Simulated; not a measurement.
## Nudged elastic band of HfSiH3Cl4

HfSiH3Cl4, multiplicity 2, computed with UKS PBE/def2-SVP.

It belongs to a series of runs on one base structure; here: band between the two ends. Figures and captions count atoms from 1; the log counts them from 0 in places.

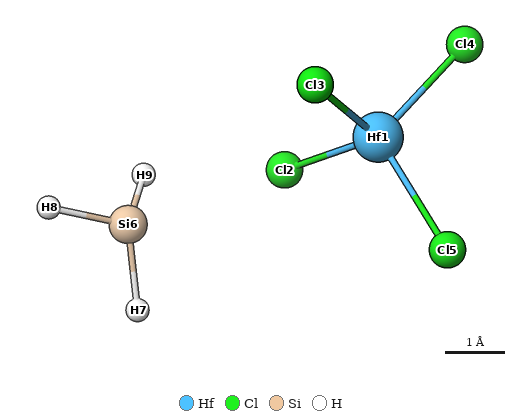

*The starting structure (ball-and-stick view, seen at a tilt; atoms are numbered from 1 in the order of the input). Sticks mark near contacts.*

Bond lengths as drawn: Cl–Hf 2.34 Å and H–Si 1.50 Å.

**The input**
```yaml
crystal:
  periodic: [false, false, false]
  atoms:
    - { symbol: Hf, position_ang: [0.000391, 1.2e-05, -0.430244] }
    - { symbol: Cl, position_ang: [0.00065, 2.7e-05, 1.910652] }
    - { symbol: Cl, position_ang: [2.208091, 0.000167, -1.203684] }
    - { symbol: Cl, position_ang: [-1.103197, 1.912281, -1.203323] }
    - { symbol: Cl, position_ang: [-1.102921, -1.912425, -1.2033] }
    - { symbol: Si, position_ang: [0.000126, -4.5e-05, 5.820904] }
    - { symbol: H, position_ang: [-0.775111, -1.206455, 6.274107] }
    - { symbol: H, position_ang: [1.432101, -0.067887, 6.275504] }
    - { symbol: H, position_ang: [-0.65753, 1.274325, 6.273986] }
magnetization:
  spin_polarized: true
  initial_magnetization: 1
basis:
  gaussian: { orbitals: def2-SVP }
hamiltonian:
  xc: pbe
neb:
  order_check: false
  images: 5
  f_tol: 0.03
  max_iterations: 60
  final_atoms:
    - { symbol: Hf, position_ang: [0.00163065, -5.84e-06, -0.49478576] }
    - { symbol: Cl, position_ang: [-0.00139409, 2.141e-05, 2.9715152] }
    - { symbol: Cl, position_ang: [2.34650639, -0.00013308, -0.56445791] }
    - { symbol: Cl, position_ang: [-1.17090785, 2.03092073, -0.55659951] }
    - { symbol: Cl, position_ang: [-1.17112754, -2.03080527, -0.55660487] }
    - { symbol: Si, position_ang: [-0.00067242, 2.79e-06, 5.07858421] }
    - { symbol: H, position_ang: [-0.76979993, -1.19854248, 5.54599084] }
    - { symbol: H, position_ang: [1.42216877, -0.066969, 5.54499434] }
    - { symbol: H, position_ang: [-0.65380397, 1.26551075, 5.54596547] }
  initial_path:
    images:
      - { positions_ang: [[0.000391, 1.2e-05, -0.430244], [0.00065, 2.7e-05, 1.910652], [2.208091, 0.000167, -1.203684], [-1.103197, 1.912281, -1.203323], [-1.102921, -1.912425, -1.2033], [0.000126, -4.5e-05, 5.820904], [-0.775111, -1.206455, 6.274107], [1.432101, -0.067887, 6.275504], [-0.65753, 1.274325, 6.273986]] }
      - { positions_ang: [[0.00026278, 7.91e-06, -0.28682926], [0.00043311, 1.801e-05, 2.19710141], [2.26419683, 0.00011674, -1.08218725], [-1.13109995, 1.96028445, -1.08194967], [-1.13090639, -1.96038621, -1.08193419], [8.172e-05, -2.99e-05, 5.61393607], [-0.76460734, -1.19033828, 6.07853749], [1.41296479, -0.06688802, 6.07947057], [-0.64872554, 1.25721531, 6.07845683]] }
      - { positions_ang: [[0.00013457, 3.82e-06, -0.14341452], [0.00021621, 9.02e-06, 2.48355081], [2.32030265, 6.647e-05, -0.9606905], [-1.15900291, 2.00828791, -0.96057634], [-1.15889179, -2.00834743, -0.96056838], [3.743e-05, -1.481e-05, 5.40696815], [-0.75410367, -1.17422156, 5.88296797], [1.39382858, -0.06588905, 5.88343715], [-0.63992108, 1.24010563, 5.88292766]] }
      - { positions_ang: [[6.35e-06, -2.7e-07, 2.2e-07], [-6.8e-07, 3.0e-08, 2.77000022], [2.37640848, 1.621e-05, -0.83919375], [-1.18690586, 2.05629136, -0.83920301], [-1.18687718, -2.05630864, -0.83920257], [-6.85e-06, 2.9e-07, 5.20000022], [-0.74360001, -1.15810484, 5.68739846], [1.37469237, -0.06489007, 5.68740372], [-0.63111662, 1.22299594, 5.68739849]] }
      - { positions_ang: [[0.00054778, -2.13e-06, -0.16492844], [-0.00046515, 7.16e-06, 2.83717188], [2.36644112, -3.355e-05, -0.74761513], [-1.18157319, 2.04783448, -0.74500185], [-1.1816273, -2.04780752, -0.74500334], [-0.00022871, 1.12e-06, 5.15952822], [-0.75233332, -1.17158406, 5.64026259], [1.39051783, -0.06558305, 5.63993392], [-0.63867907, 1.23716754, 5.64025415]] }
      - { positions_ang: [[0.00108922, -3.98e-06, -0.3298571], [-0.00092962, 1.428e-05, 2.90434354], [2.35647375, -8.332e-05, -0.65603652], [-1.17624052, 2.0393776, -0.65080068], [-1.17637742, -2.0393064, -0.65080411], [-0.00045057, 1.95e-06, 5.11905622], [-0.76106662, -1.18506327, 5.59312671], [1.4063433, -0.06627602, 5.59246413], [-0.64624152, 1.25133915, 5.59310981]] }
      - { positions_ang: [[0.00163065, -5.84e-06, -0.49478576], [-0.00139409, 2.141e-05, 2.9715152], [2.34650639, -0.00013308, -0.56445791], [-1.17090785, 2.03092073, -0.55659951], [-1.17112754, -2.03080527, -0.55660487], [-0.00067242, 2.79e-06, 5.07858421], [-0.76979993, -1.19854248, 5.54599084], [1.42216877, -0.066969, 5.54499434], [-0.65380397, 1.26551075, 5.54596547]] }
```

Run on 4 threads of AMD EPYC (Zen 3), 32 GiB of memory available, shared host.

Launch command:
```bash
dft run input.yaml --threads 4 --pin off --max-ram 5120MiB --backend cpu --events-out ev --progress --plain --runs-dir out
```

**What the program printed**
```
Engine: dft, x86_64-unknown-linux-gnu
Functional definition: PBE
  parameter kappa = 0.804
  parameter beta = 0.06672455060314922
  exchange = pbe_x(kappa = kappa, mu = beta*pi^2/3)
  correlation = pbe_c(beta = beta)
1464 factors; their error is unknown
mean field evaluation 1: about -59287.1302 eV, gradient 1.5e1 eV
mean field evaluation 2: about -59285.3602 eV, gradient 2.5e1 eV
mean field evaluation 4: about -59288.5466 eV, gradient 1.5e0 eV
mean field evaluation 8: about -59288.5601 eV, gradient 2.2e-2 eV
mean field evaluation 16: about -59288.4298 eV, gradient 6.4e-5 eV
mean field -59288.42976935 eV, -2178.8096068824 hartree, gradient 1.4e-5 eV, S^2 0.752312; 0 other end points of the search recorded, 0 dependent functions left out
the calculation of the forces begins
reference -59288.42985104 eV, -2178.8096098847 hartree; 49, 48 occupied and 88, 89 virtual orbitals, 1464 factors
1464 factors; their error is unknown
mean field evaluation 32: about -59287.9191 eV, gradient 7.7e-4 eV
mean field -59287.91911044 eV, -2178.7908405139 hartree, gradient 2.0e-5 eV, S^2 0.752611; 0 other end points of the search recorded, 0 dependent functions left out
[... from here on the field's lines of each further geometry are left out, up to the last ...]
NEB iter   1: max|band force component| = 2.048e0 eV/Å  barrier→ = 1.4465 eV  barrier← = 0.9359 eV  Δτ_max = 0.2000 Å  (430 SCF iters)
NEB iter   2: max|band force component| = 2.041e0 eV/Å  barrier→ = 0.9767 eV  barrier← = 0.4661 eV  Δτ_max = 0.2000 Å  (192 SCF iters)
NEB iter   3: max|band force component| = 4.731e0 eV/Å  barrier→ = 0.7317 eV  barrier← = 0.2211 eV  Δτ_max = 0.0997 Å  (189 SCF iters)
NEB iter   4: max|band force component| = 2.088e0 eV/Å  barrier→ = 0.6159 eV  barrier← = 0.1053 eV  Δτ_max = 0.2000 Å  (177 SCF iters)
NEB iter   5: max|band force component| = 2.463e0 eV/Å  barrier→ = 0.7556 eV  barrier← = 0.2449 eV  Δτ_max = 0.0998 Å  (172 SCF iters)
NEB iter   6: max|band force component| = 6.216e-1 eV/Å  barrier→ = 0.5515 eV  barrier← = 0.0408 eV  Δτ_max = 0.0459 Å  (173 SCF iters)
NEB iter   7: max|band force component| = 1.629e-1 eV/Å  barrier→ = 0.5375 eV  barrier← = 0.0268 eV  CI = image 5  Δτ_max = 0.1159 Å  (150 SCF iters)
NEB iter   8: max|band force component| = 1.957e-1 eV/Å  barrier→ = 0.5681 eV  barrier← = 0.0575 eV  CI = image 5  Δτ_max = 0.0317 Å  (171 SCF iters)
NEB iter   9: max|band force component| = 3.530e-1 eV/Å  barrier→ = 0.5791 eV  barrier← = 0.0684 eV  CI = image 5  Δτ_max = 0.0582 Å  (157 SCF iters)
NEB iter  10: max|band force component| = 1.794e-1 eV/Å  barrier→ = 0.5980 eV  barrier← = 0.0873 eV  CI = image 5  Δτ_max = 0.0695 Å  (156 SCF iters)
NEB iter  11: max|band force component| = 1.159e-1 eV/Å  barrier→ = 0.6055 eV  barrier← = 0.0948 eV  CI = image 5  Δτ_max = 0.0320 Å  (158 SCF iters)
NEB iter  12: max|band force component| = 5.627e-2 eV/Å  barrier→ = 0.6051 eV  barrier← = 0.0945 eV  CI = image 5  Δτ_max = 0.0347 Å  (165 SCF iters)
the calculation of the forces begins
reference -59288.12487991 eV, -2178.7984024022 hartree; 49, 48 occupied and 88, 89 virtual orbitals, 1464 factors
1464 factors; their error is unknown
mean field evaluation 768: about -59286.6134 eV, gradient 8.0e-2 eV
mean field -59287.82482319 eV, -2178.7873755213 hartree, gradient 1.3e-5 eV, S^2 0.753511; 5 other end points of the search recorded, 0 dependent functions left out
the calculation of the forces begins
reference -59287.82489872 eV, -2178.7873782969 hartree; 49, 48 occupied and 88, 89 virtual orbitals, 1464 factors
NEB iter  13: max|band force component| = 7.287e-3 eV/Å  barrier→ = 0.6049 eV  barrier← = 0.0943 eV  CI = image 5  Δτ_max = 0.0000 Å  (450 SCF iters)
```

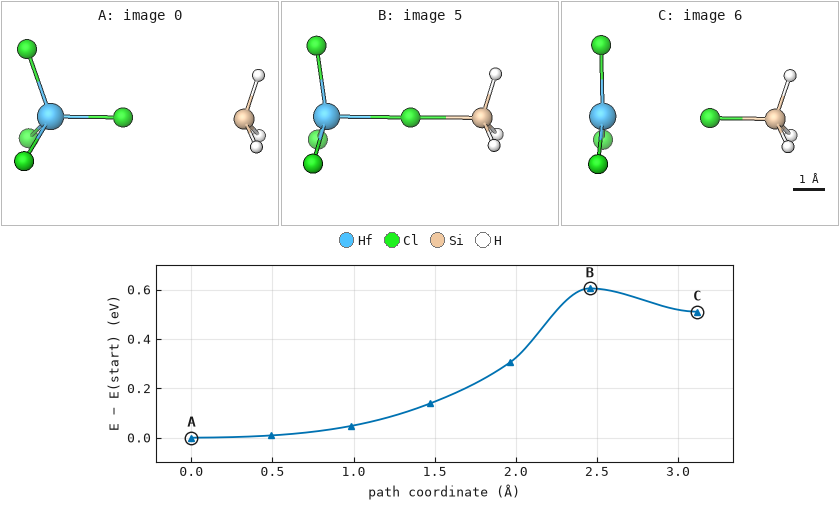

*Images of the last band (counted from 0; ball-and-stick, seen at a tilt) above the energy along the path; the line is a cubic interpolation that uses the forces.*

The highest image is number 5, 0.605 eV above the start and 0.094 eV above the end (the climbing image); the end lies 0.511 eV above the start. The path is 3.12 Å long. The band converged in 13 iterations.

```
Total energy: -59287.82489872 eV, -2178.7873782969 hartree
Atom 0 at    -0.001797     0.000001    -0.060711 Å, force    -0.000378    -0.000011     0.001275 eV/Å
Atom 1 at    -0.010313    -0.000010     2.651551 Å, force    -0.001548    -0.000006    -0.000747 eV/Å
Atom 2 at     2.322764     0.001092    -0.391288 Å, force    -0.000033    -0.000002     0.000508 eV/Å
Atom 3 at    -1.162680     2.008370    -0.420640 Å, force     0.000583    -0.000354    -0.000136 eV/Å
Atom 4 at    -1.160788    -2.009459    -0.420652 Å, force     0.000579     0.000367    -0.000138 eV/Å
Atom 5 at     0.002477    -0.000005     4.961876 Å, force     0.000913     0.000009    -0.003501 eV/Å
Atom 6 at    -0.771460    -1.204937     5.401388 Å, force    -0.002662    -0.004291     0.001465 eV/Å
Atom 7 at     1.435706    -0.069364     5.392220 Å, force     0.004783    -0.000223    -0.000112 eV/Å
Atom 8 at    -0.651308     1.274312     5.400858 Å, force    -0.002236     0.004512     0.001386 eV/Å
Dipole moment:    -0.000447    -0.000002     0.577900 e Å
this run last wrote the band of iteration 13 to [file]
```

**The last band as extended XYZ (Å, eV, eV/Å)**
```
9
Properties=species:S:1:pos:R:3:forces:R:3 image=0 energy=-59288.42977
Hf    0.0004    0.0000   -0.4302    0.0000   0.0000   0.0066
Cl    0.0006    0.0000    1.9107    0.0000   0.0000  -0.0024
Cl    2.2081    0.0002   -1.2037   -0.0030   0.0000  -0.0027
Cl   -1.1032    1.9123   -1.2033    0.0015  -0.0026  -0.0027
Cl   -1.1029   -1.9124   -1.2033    0.0015   0.0026  -0.0027
Si    0.0001    0.0000    5.8209    0.0000   0.0000  -0.0148
H    -0.7751   -1.2065    6.2741   -0.0069  -0.0107   0.0063
H     1.4321   -0.0679    6.2755    0.0127  -0.0006   0.0063
H    -0.6575    1.2743    6.2740   -0.0058   0.0113   0.0063
9
Properties=species:S:1:pos:R:3:forces:R:3 image=1 energy=-59288.42074
Hf   -0.0068    0.0000   -0.2949   -0.0003   0.0000  -0.0025
Cl   -0.0433    0.0001    2.0448   -0.0012   0.0000  -0.0119
Cl    2.2181    0.0006   -1.0177   -0.0008   0.0000  -0.0142
Cl   -1.1017    1.9169   -1.0687    0.0005  -0.0007  -0.0154
Cl   -1.1007   -1.9175   -1.0685    0.0005   0.0007  -0.0154
Si    0.0104   -0.0001    5.6433    0.0010   0.0000   0.0160
H    -0.7677   -1.2078    6.0898    0.0011   0.0015   0.0142
H     1.4433   -0.0687    6.0966   -0.0018   0.0001   0.0149
H    -0.6488    1.2764    6.0900    0.0010  -0.0016   0.0143
9
Properties=species:S:1:pos:R:3:forces:R:3 image=2 energy=-59288.38251
Hf   -0.0059    0.0000   -0.1756   -0.0011   0.0000  -0.0199
Cl   -0.0409    0.0001    2.1604   -0.0033   0.0000  -0.0257
Cl    2.2330    0.0010   -0.8569   -0.0057   0.0000  -0.0428
Cl   -1.1109    1.9300   -0.9033    0.0032  -0.0049  -0.0462
Cl   -1.1092   -1.9310   -0.9032    0.0032   0.0049  -0.0462
Si    0.0105    0.0000    5.4743    0.0016   0.0000   0.0422
H    -0.7707   -1.2107    5.9036    0.0028   0.0032   0.0455
H     1.4472   -0.0695    5.9115   -0.0032   0.0002   0.0476
H    -0.6505    1.2801    5.9038    0.0025  -0.0034   0.0456
9
Properties=species:S:1:pos:R:3:forces:R:3 image=3 energy=-59288.29070
Hf   -0.0032    0.0000   -0.0788   -0.0021   0.0000  -0.0392
Cl   -0.0290    0.0000    2.2534   -0.0059   0.0000  -0.0537
Cl    2.2578    0.0011   -0.6900   -0.0140   0.0000  -0.0904
Cl   -1.1257    1.9513   -0.7241    0.0083  -0.0126  -0.0940
Cl   -1.1239   -1.9523   -0.7241    0.0083   0.0126  -0.0939
Si    0.0071    0.0000    5.3209    0.0014   0.0000   0.0803
H    -0.7769   -1.2167    5.7187    0.0035   0.0034   0.0961
H     1.4523   -0.0699    5.7200   -0.0026   0.0002   0.0986
H    -0.6559    1.2866    5.7186    0.0031  -0.0035   0.0962
9
Properties=species:S:1:pos:R:3:forces:R:3 image=4 energy=-59288.12480
Hf   -0.0022    0.0000    0.0028   -0.0024   0.0000   0.0670
Cl   -0.0185    0.0000    2.3561   -0.0091   0.0000  -0.3013
Cl    2.2850    0.0011   -0.5175   -0.0380   0.0000  -0.1282
Cl   -1.1414    1.9752   -0.5460    0.0216  -0.0338  -0.1278
Cl   -1.1395   -1.9763   -0.5460    0.0216   0.0338  -0.1278
Si    0.0044    0.0000    5.1687    0.0015   0.0000   0.2083
H    -0.7812   -1.2209    5.5340   -0.0092  -0.0164   0.1361
H     1.4556   -0.0702    5.5288    0.0216  -0.0010   0.1376
H    -0.6597    1.2911    5.5337   -0.0076   0.0174   0.1361
9
Properties=species:S:1:pos:R:3:forces:R:3 image=5 energy=-59287.82482
Hf   -0.0018    0.0000   -0.0607   -0.0004   0.0000   0.0013
Cl   -0.0103    0.0000    2.6516   -0.0015   0.0000  -0.0007
Cl    2.3228    0.0011   -0.3913    0.0000   0.0000   0.0005
Cl   -1.1627    2.0084   -0.4206    0.0006  -0.0004  -0.0001
Cl   -1.1608   -2.0095   -0.4207    0.0006   0.0004  -0.0001
Si    0.0025    0.0000    4.9619    0.0009   0.0000  -0.0035
H    -0.7715   -1.2049    5.4014   -0.0027  -0.0043   0.0015
H     1.4357   -0.0694    5.3922    0.0048  -0.0002  -0.0001
H    -0.6513    1.2743    5.4009   -0.0022   0.0045   0.0014
9
Properties=species:S:1:pos:R:3:forces:R:3 image=6 energy=-59287.91911
Hf    0.0016    0.0000   -0.4948   -0.0001   0.0000  -0.0118
Cl   -0.0014    0.0000    2.9715    0.0004   0.0000  -0.0201
Cl    2.3465   -0.0001   -0.5645    0.0027   0.0000   0.0050
Cl   -1.1709    2.0309   -0.5566   -0.0016   0.0025   0.0040
Cl   -1.1711   -2.0308   -0.5566   -0.0016  -0.0025   0.0040
Si   -0.0007    0.0000    5.0786    0.0000   0.0000   0.0118
H    -0.7698   -1.1985    5.5460    0.0028   0.0043   0.0022
H     1.4222   -0.0670    5.5450   -0.0050   0.0002   0.0025
H    -0.6538    1.2655    5.5460    0.0024  -0.0045   0.0022
```

**Results in brief**

- outcome: converged
- highest image above the start: 0.605 eV
- highest image above the end: 0.094 eV
- wall time: 3.3 min (CPU time 13 min)
- peak memory: 0.32 GiB

Whether the highest image is a saddle point, and of what order, was not checked.
